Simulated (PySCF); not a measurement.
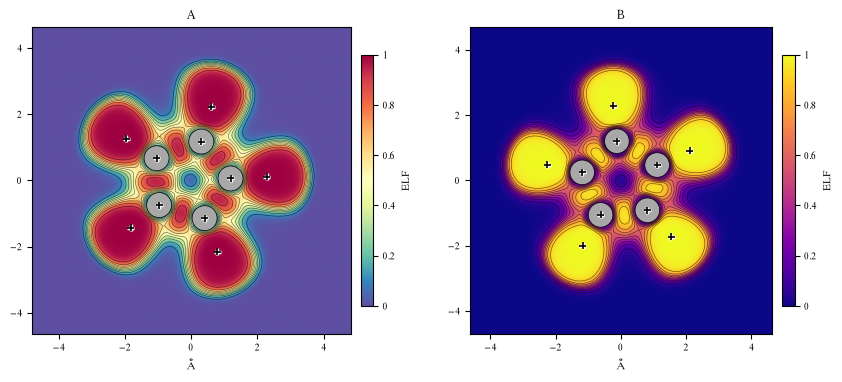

The electron localisation function of 2 systems, each on a plane through atoms (crosses mark nuclei in the plane; grey discs cover the cores).

All numbers below come from CAM-B3LYP/def2-SVPD, SCF density, gas phase, scalar-relativistic core potentials on the heavy atoms (PySCF).

System 1: C7H5N2O2Ru (SMILES N#[N]->[Ru+2]1234(<-[C-]#[O+])(<-[C-]#[O+])<-[cH]5[cH]->1[cH]->2[cH-]->3[cH]->45) (charge +1), the plane of atoms C5, C4 and H9. Geometry: PBE0-D3(BJ)/def2-SVP; core potentials replace the inner electrons of Ru.

```yaml
atoms:
  - { symbol: Ru, position_ang: [-0.0207, 0.0398, -0.6090] }
  - { symbol: C, position_ang: [0.7489, -1.0783, 1.1577] }
  - { symbol: C, position_ang: [-0.6802, -1.0799, 1.2264] }
  - { symbol: C, position_ang: [-1.1411, 0.2570, 1.3123] }
  - { symbol: C, position_ang: [0.0165, 1.1150, 1.2996] }
  - { symbol: C, position_ang: [1.1728, 0.2871, 1.2270] }
  - { symbol: H, position_ang: [1.3948, -1.9549, 1.1256] }
  - { symbol: H, position_ang: [-1.3158, -1.9659, 1.1903] }
  - { symbol: H, position_ang: [-2.1793, 0.5761, 1.4008] }
  - { symbol: H, position_ang: [0.0137, 2.2014, 1.3887] }
  - { symbol: H, position_ang: [2.2053, 0.6385, 1.2250] }
  - { symbol: C, position_ang: [1.5396, 0.2549, -1.6861] }
  - { symbol: O, position_ang: [2.5004, 0.4042, -2.2683] }
  - { symbol: C, position_ang: [-0.9084, 1.4579, -1.5350] }
  - { symbol: O, position_ang: [-1.4319, 2.3350, -2.0246] }
  - { symbol: N, position_ang: [-0.7646, -1.3529, -1.8569] }
  - { symbol: N, position_ang: [-1.1787, -2.1357, -2.5132] }
```

System 2: C8H5O3Ru (charge +1), the plane of atoms C3, C2 and C6. Geometry: PBE0-D3(BJ)/def2-SVP; core potentials replace the inner electrons of Ru.

```xyz
17

Ru   -0.0152    0.0245   -0.6285
C    -1.1842   -0.1606    1.2619
C    -0.4457    1.0625    1.3130
C     0.9409    0.7570    1.2539
C     1.0710   -0.6755    1.1985
C    -0.2332   -1.2328    1.2150
H    -2.2672   -0.2625    1.3220
H    -0.8748    2.0635    1.3756
H     1.7586    1.4764    1.2949
H     2.0061   -1.2354    1.1801
H    -0.4718   -2.2969    1.1943
C     1.5479    0.1105   -1.7317
O     2.4995    0.1659   -2.3424
C    -0.8661    1.4155   -1.6249
O    -1.3813    2.2632   -2.1704
C    -0.8129   -1.3244   -1.7254
O    -1.3001   -2.1516   -2.3257
```

**Match each panel to its system.**

Panel A is system 1, C7H5N2O2Ru: the plane holds C and H. C–C (1.42 Å): the ELF peaks at about 0.95 between the atoms (a covalent bond). Panel B is system 2, C8H5O3Ru: the plane holds C and H. C–C (1.42 Å): the ELF peaks at about 0.95 between the atoms, as expected for a covalent bond.

Timing: two timed runs behind this (TDDFT CAM-B3LYP/def2-SVPD; inputs of 17 atoms) took 5.8 min of wall time each, on one thread of AMD EPYC. The hosts were shared, so the times are rough.
